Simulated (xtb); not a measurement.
**Energy and gradient calculation, with input and output: CuN$_{3}$H$_{9}$F (charge +1)**

CuN$_{3}$H$_{9}$F, charge +1, multiplicity 2, SMILES [NH3]->[Cu+](<-[NH3])(<-[NH3])[F], computed with GFN1-xTB (xtb 6.7.1).

The geometry was optimised with GFN1-xTB.

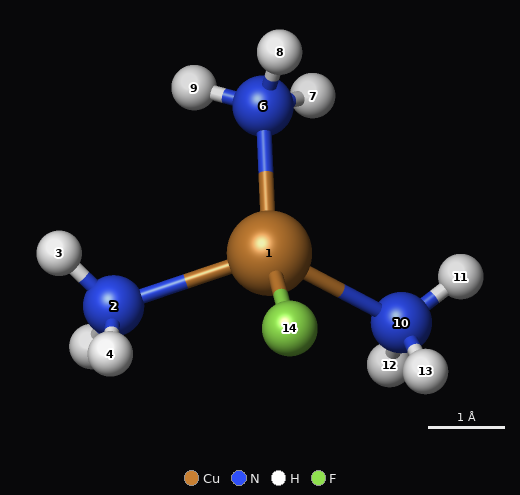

*The input geometry (ball-and-stick view, seen at a tilt; atoms are numbered from 1 in the order of the input). Sticks mark near contacts.*

Bond lengths as drawn: Cu–F 1.76 Å, Cu–N 2.13 to 2.17 Å and H–N 1.01 Å.

Input file (start.xyz):
```
14
[Cu(NH3)3F]+
Cu    -0.00833200    -0.11073700    -0.46475500
N      1.96586400    -0.78243100     0.13588000
H      2.72621100    -0.12966300     0.00675700
H      2.14592900    -1.55093300    -0.49902900
H      2.06087900    -1.15932800     1.06889000
N     -0.02971800     1.95567800     0.03281800
H     -0.81930300     2.23160800     0.60055200
H     -0.07680500     2.52771700    -0.80115800
H      0.79341700     2.26447000     0.53183400
N     -1.93248300    -0.84254200     0.22194000
H     -2.71635700    -0.21051200     0.13855600
H     -1.97042400    -1.23226400     1.15376000
H     -2.12196200    -1.60914300    -0.41254600
F     -0.01692600    -1.35194000    -1.71348900
```

File xcontrol:
```
$chrg 1
$spin 1
$end
```

Run on 1 thread of Intel Xeon @ 2.50GHz (Skylake/Cascade Lake), 189 GiB of memory available, shared host.

Launch command:
```bash
xtb --acc 0.01 --input xcontrol --grad --gfn 1 -P 1 -- start.xyz > xtb.out 2> xtb.err
```

Log:
```
* xtb version 6.7.1
   ID    Z sym.   atoms
    1   29 Cu     1
    2    7 N      2, 6, 10
    3    1 H      3-5, 7-9, 11-13
    4    9 F      14

           -------------------------------------------------
          |                Calculation Setup                |
           -------------------------------------------------

          program call               : xtb --acc 0.01 --input xcontrol --grad --gfn 1 -P 1 -- start.xyz
          coordinate file            : start.xyz
          omp threads                :                     1

molecular fragmentation (1/2 indicates fragments):
11111111111112
# atoms in fragment 1/2:    13     1
 fragment masses (1/2) :      114.64       19.00
CMA distance (Bohr)    :   3.829
constraining FC (au)   :  0.0500

           -------------------------------------------------
          |                 G F N 1 - x T B                 |
           -------------------------------------------------

      * Hamiltonian:
        H0-scaling (s, p, d)           1.850000    2.250000    2.000000
        zeta-weighting                 0.000000
      * Dispersion:
        s8                             2.400000
        a1                             0.630000
        a2                             5.000000
        s9                             0.000000
      * Repulsion:
        kExp                           1.500000
        rExp                           1.000000
      * Coulomb:
        alpha                          2.000000
        third order                    atomic
        anisotropic                    false
      * Halogen bond correction:
        rad-scale                      1.300000
        damping                        0.440000

          ...................................................
          :                      SETUP                      :
          :.................................................:
          :  # basis functions                  44          :
          :  # atomic orbitals                  43          :
          :  # shells                           29          :
          :  # electrons                        41          :
          :  # halogen bonds                     0          :
          :  max. iterations                   250          :
          :  Hamiltonian                  GFN1-xTB          :
          :  restarted?                      false          :
          :  GBSA solvation                  false          :
          :  PC potential                    false          :
          :  electronic temp.          300.0000000     K    :
          :  accuracy                    0.0100000          :
          :  -> integral cutoff          0.4500000E+02      :
          :  -> integral neglect         0.1000000E-09      :
          :  -> SCF convergence          0.1000000E-07 Eh   :
          :  -> wf. convergence          0.2000000E-06 e    :
          :  Broyden damping             0.4000000          :
          :  net charge                          1          :
          :  unpaired electrons                  1          :
          ...................................................

 iter      E             dE          RMSdq      gap      omega  full diag
   1    -23.8879791 -0.238880E+02  0.687E+00    5.44       0.0  T
   2    -23.9339618 -0.459827E-01  0.415E+00    5.23       1.0  T
   3    -23.9324836  0.147824E-02  0.792E-01    5.23       1.0  T
   4    -23.9344226 -0.193894E-02  0.340E-01    5.41       1.0  T
   5    -23.9358424 -0.141983E-02  0.130E-01    5.35       1.0  T
   6    -23.9360630 -0.220569E-03  0.749E-03    5.32       3.6  T
   7    -23.9360630 -0.500457E-07  0.449E-03    5.31       6.0  T
   8    -23.9360632 -0.181040E-06  0.726E-04    5.31      36.8  T
   9    -23.9360632 -0.154428E-08  0.126E-04    5.31     211.8  T
  10    -23.9360632 -0.143736E-09  0.733E-06    5.31    3644.6  T
  11    -23.9360632 -0.319744E-13  0.782E-06    5.31    3419.3  T
  12    -23.9360632 -0.497380E-12  0.217E-06    5.31   12305.4  T
  13    -23.9360632 -0.710543E-14  0.280E-07    5.31   95512.1  T
  14    -23.9360632 -0.142109E-13  0.274E-08    5.31  100000.0  T

   *** convergence criteria satisfied after 14 iterations ***

         #    Occupation            Energy/Eh            Energy/eV
      -------------------------------------------------------------
         1        2.0000           -0.9606655             -26.1410
       ...           ...                  ...                  ...
        15        2.0000           -0.6139799             -16.7072
        16        2.0000           -0.6104805             -16.6120
        17        2.0000           -0.5726600             -15.5829
        18        2.0000           -0.5698299             -15.5059
        19        2.0000           -0.5655303             -15.3889
        20        2.0000           -0.5636929             -15.3389
        21        1.0000           -0.5393809             -14.6773 (HOMO)
        22                         -0.3442129              -9.3665 (LUMO)
        23                         -0.3147562              -8.5650
        24                         -0.3110020              -8.4628
        25                         -0.2687862              -7.3140
        26                         -0.2487353              -6.7684
       ...                                ...                  ...
        43                          0.5348712              14.5546
      -------------------------------------------------------------
                  HL-Gap            0.1951680 Eh            5.3108 eV
             Fermi-level           -0.4966345 Eh          -13.5141 eV

 SCC (total)                   0 d,  0 h,  0 min,  0.033 sec
 SCC setup                      ...        0 min,  0.000 sec (  0.694%)
 Dispersion                     ...        0 min,  0.000 sec (  0.252%)
 classical contributions        ...        0 min,  0.000 sec (  0.112%)
 integral evaluation            ...        0 min,  0.007 sec ( 20.482%)
 iterations                     ...        0 min,  0.011 sec ( 31.768%)
 molecular gradient             ...        0 min,  0.015 sec ( 45.460%)
 printout                       ...        0 min,  0.000 sec (  1.160%)

         :::::::::::::::::::::::::::::::::::::::::::::::::::::
         ::                     SUMMARY                     ::
         :::::::::::::::::::::::::::::::::::::::::::::::::::::
         :: total energy             -23.772214147304 Eh    ::
         :: gradient norm              0.000015662551 Eh/a0 ::
         :: HOMO-LUMO gap              5.310790945102 eV    ::
         ::.................................................::
         :: SCC energy               -23.936063188999 Eh    ::
         :: -> electrostatic           0.162310776019 Eh    ::
         :: repulsion energy           0.168030109200 Eh    ::
         :: dispersion energy         -0.004181067506 Eh    ::
         :: halogen bond corr.         0.000000000000 Eh    ::
         :: add. restraining           0.000000000000 Eh    ::
         :: total charge               1.000000000628 e     ::
         :::::::::::::::::::::::::::::::::::::::::::::::::::::

           -------------------------------------------------
          |                Property Printout                |
           -------------------------------------------------

    * Orbital Energies and Occupations

         #    Occupation            Energy/Eh            Energy/eV
      -------------------------------------------------------------
         1        2.0000           -0.9606655             -26.1410
       ...           ...                  ...                  ...
         9        2.0000           -0.7261022             -19.7582
        10        2.0000           -0.7256161             -19.7450
        11        2.0000           -0.6724466             -18.2982
        12        2.0000           -0.6491507             -17.6643
        13        2.0000           -0.6488686             -17.6566
        14        2.0000           -0.6233077             -16.9611
        15        2.0000           -0.6139799             -16.7072
        16        2.0000           -0.6104805             -16.6120
        17        2.0000           -0.5726600             -15.5829
        18        2.0000           -0.5698299             -15.5059
        19        2.0000           -0.5655303             -15.3889
        20        2.0000           -0.5636929             -15.3389
        21        1.0000           -0.5393809             -14.6773 (HOMO)
        22                         -0.3442129              -9.3665 (LUMO)
        23                         -0.3147562              -8.5650
        24                         -0.3110020              -8.4628
        25                         -0.2687862              -7.3140
        26                         -0.2487353              -6.7684
        27                         -0.2375998              -6.4654
        28                         -0.2232884              -6.0760
        29                         -0.2158257              -5.8729
        30                         -0.2109908              -5.7414
        31                         -0.1612540              -4.3879
        32                         -0.1034094              -2.8139
       ...                                ...                  ...
        43                          0.5348712              14.5546
      -------------------------------------------------------------
                  HL-Gap            0.1951680 Eh            5.3108 eV
             Fermi-level           -0.4966345 Eh          -13.5141 eV

  Mulliken/CM5 charges         n(s)   n(p)   n(d)
     1Cu    0.70294  0.95736   0.373  0.679  9.245
     2N    -0.47773 -1.08796   1.472  4.005  0.000
     3H     0.23591  0.42013   0.764  0.000  0.000
     4H     0.25764  0.44183   0.742  0.000  0.000
     5H     0.23687  0.42071   0.763  0.000  0.000
     6N    -0.48643 -1.10271   1.478  4.008  0.000
     7H     0.23993  0.42415   0.760  0.000  0.000
     8H     0.24919  0.43228   0.751  0.000  0.000
     9H     0.24005  0.42427   0.760  0.000  0.000
    10N    -0.47775 -1.08797   1.472  4.005  0.000
    11H     0.23580  0.42003   0.764  0.000  0.000
    12H     0.23695  0.42080   0.763  0.000  0.000
    13H     0.25765  0.44184   0.742  0.000  0.000
    14F    -0.45102 -0.52476   1.817  5.634  0.000

Wiberg/Mayer (AO) data.
largest (>0.10) Wiberg bond orders for each atom

 ---------------------------------------------------------------------------
     #   Z sym  total        # sym  WBO       # sym  WBO       # sym  WBO
 ---------------------------------------------------------------------------
     1  29 Cu   2.166 --    14 F    0.865     2 N    0.423    10 N    0.423
                             6 N    0.407
     2   7 N    3.243 --     3 H    0.936     5 H    0.935     4 H    0.924
                             1 Cu   0.423
     3   1 H    0.945 --     2 N    0.936
     4   1 H    0.942 --     2 N    0.924
     5   1 H    0.945 --     2 N    0.935
     6   7 N    3.231 --     7 H    0.936     9 H    0.936     8 H    0.930
                             1 Cu   0.407
     7   1 H    0.945 --     6 N    0.936
     8   1 H    0.940 --     6 N    0.930
     9   1 H    0.945 --     6 N    0.936
    10   7 N    3.243 --    11 H    0.937    12 H    0.935    13 H    0.924
                             1 Cu   0.423
    11   1 H    0.945 --    10 N    0.937
    12   1 H    0.945 --    10 N    0.935
    13   1 H    0.942 --    10 N    0.924
    14   9 F    0.928 --     1 Cu   0.865
 ---------------------------------------------------------------------------

Topologies differ in total number of bonds
Writing topology from bond orders to xtbtopo.mol

 dipole moment from electron density (au)
     X       Y       Z
   0.0112   1.4757   1.5601  total (Debye):    5.458

           -------------------------------------------------
          | TOTAL ENERGY              -23.772214147304 Eh   |
          | GRADIENT NORM               0.000015662551 Eh/α |
          | HOMO-LUMO GAP               5.310790945102 eV   |
           -------------------------------------------------

------------------------------------------------------------------------
------------------------------------------------------------------------
 total:
 *  cpu-time:     0 d,  0 h,  0 min,  0.052 sec
 * ratio c/w:     0.985 speedup
 SCF:
 *  cpu-time:     0 d,  0 h,  0 min,  0.033 sec
 * ratio c/w:     0.989 speedup
```

Standard error:
```
normal termination of xtb
```

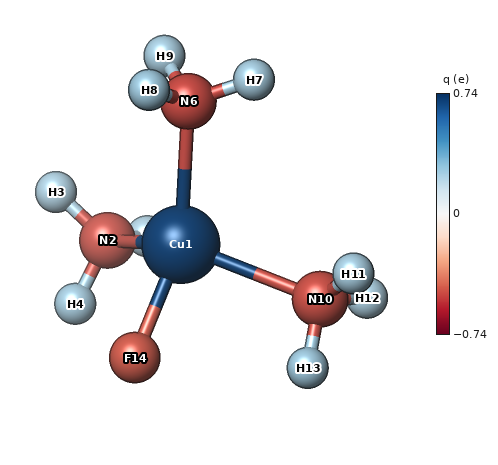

*Mulliken charges, as the colour of each atom (ball-and-stick view, seen at a tilt; atoms are numbered from 1 in the order of the input).*

By element: Cu +0.70, N −0.49 to −0.48, H +0.24 to +0.26 and F −0.45 e.

Key numbers:

| quantity | value |
| --- | --- |
| outcome | converged |
| electrons treated | 41 |
| total energy | −23.772214 hartree |
| dispersion energy | −0.004181 hartree |
| basis functions | 44 |
| largest force | 0.000 eV/Å |
| peak memory | 0.071 GiB |

Settings chosen away from the usual ones: method = gfn1-xtb; task = gradient; x = {"accuracy": 0.01}; geo = {"prev": "A"}. The record of the run, not the program, notes: no spin polarisation: high-spin states lie too high.
